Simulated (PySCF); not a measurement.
## Electronic structure of C3H10NOSi2 (SMILES O[CH]N[SiH]1C[SiH2]C1) (doublet) in real space

The calculation's input:

```
{"job": {"kind": "epr", "basis": "pcH-1"}, "charge": 0, "multiplicity": 2}
O     -2.792335    -1.187877     0.621309
C     -2.750499     0.067764     0.067590
N     -1.563034     0.482640    -0.503972
Si    -0.087095    -0.419774    -0.582154
C      0.821433    -0.612084     1.103701
Si     2.253338     0.522695     0.511354
C      1.333509     0.715183    -1.157834
H     -1.927695    -1.377179     1.000968
H     -3.679184     0.338915    -0.409696
H     -1.632199     1.380262    -0.952561
H     -0.272879    -1.693250    -1.290997
H      1.130928    -1.626068     1.346162
H      0.288183    -0.233077     1.973416
H      3.543119    -0.161843     0.405473
H      2.396646     1.761223     1.279752
H      1.878257     0.321326    -2.010142
H      1.052508     1.733172    -1.412280
```

Run with:

```sh
OMP_NUM_THREADS=1 python probes_run.py task.json out
```

Geometry: GFN2-xTB.

All numbers below come from UKS B3LYP, pcH-1 on C H N O Si, non-relativistic, mean-field spin-orbit, GIAO (PySCF 2.14.0, density-fitted response routines).

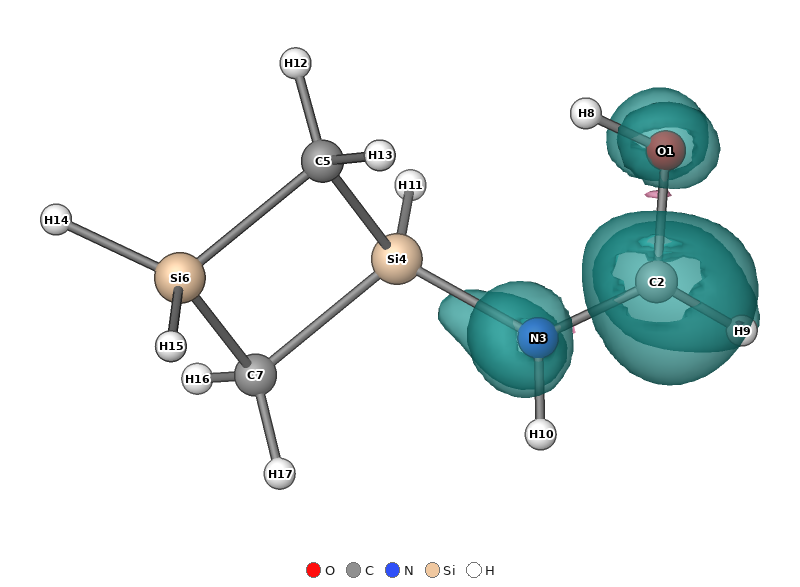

Figure 1. Isosurfaces of the spin density at +0.03 (teal) and −0.03 e/Å³ (pink), seen at a tilt.

**Where is the unpaired spin?**

The unpaired spin (1 electron) lies mostly on C2 (about 0.6), N3 (about 0.1) and O1 (about 0.1), in electrons by Hirshfeld's partition.

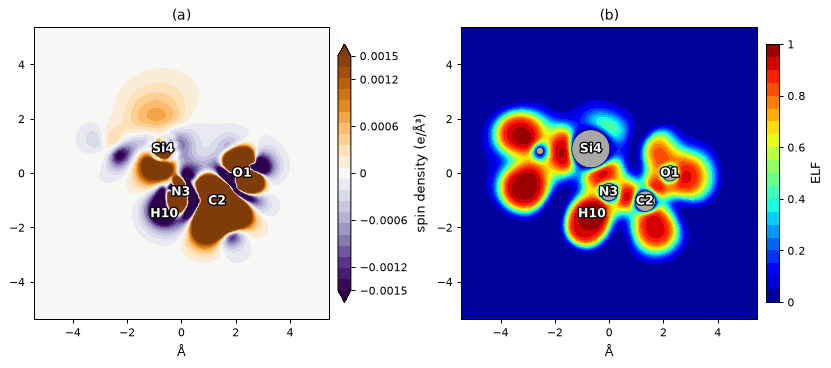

Figure 2. (a) spin density; (b) electron localisation function on the plane of atoms C2, N3 and Si4. Grey discs cover the atomic cores in the ELF map.

**What do the fields say about this system?**

The plane passes through O, C, N, Si and H nuclei.
C–O (1.37 Å): the ELF peaks at about 0.90 between the atoms: a shared but strongly polarised pair.
C–N (1.38 Å): the ELF peaks at about 0.90 between the atoms: localised, covalent bonding.
Si–N (1.73 Å): the ELF peaks at about 0.90 between the atoms, as expected for a polar covalent bond.
N–H (1.01 Å): the ELF climbs to about 1 towards the hydrogen, as it does in any bond to H (a covalent bond by its length).
The ELF also peaks beside O1, away from the bonds: non-bonding electrons, paired or unpaired.

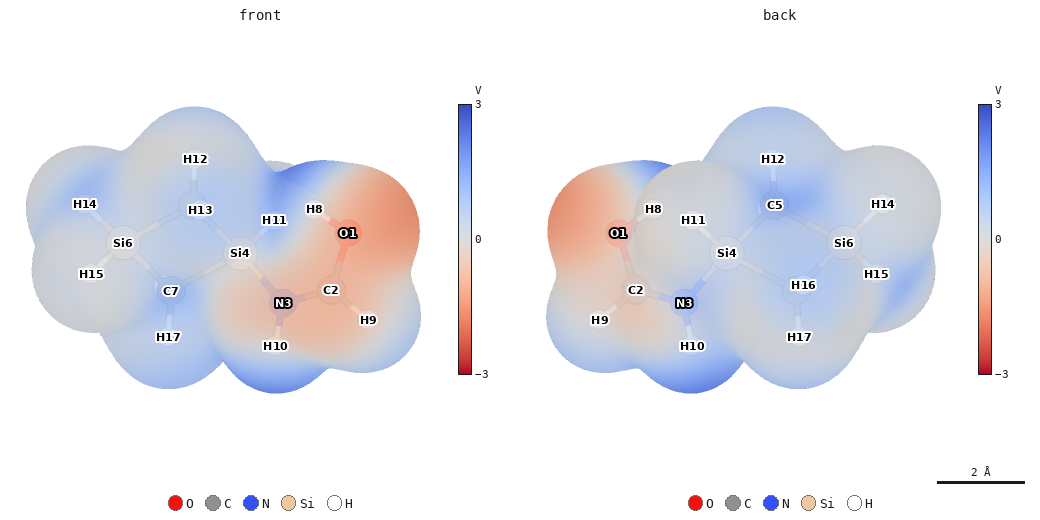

Figure 3. The electrostatic potential painted on the density surface at 0.002 e/bohr³, seen from the front and from behind; the colour scale runs from red (negative) to blue (positive).

**Which sites attract a positive test charge, and which a negative one?**

A positive charge is drawn to the negative regions and a negative charge to the positive ones. The most negative region (about −1.5 V) lies over O1, the most positive (about +2.0 V) over H8 and H10. O1 is a likely acceptor of a hydrogen bond.

Cost: the PySCF run behind this (17 atoms in its input) took 1.9 min (wall time) on one thread of Arm Neoverse V1, with a peak memory of 1 GiB. The host was shared with other jobs, which can slow a run.
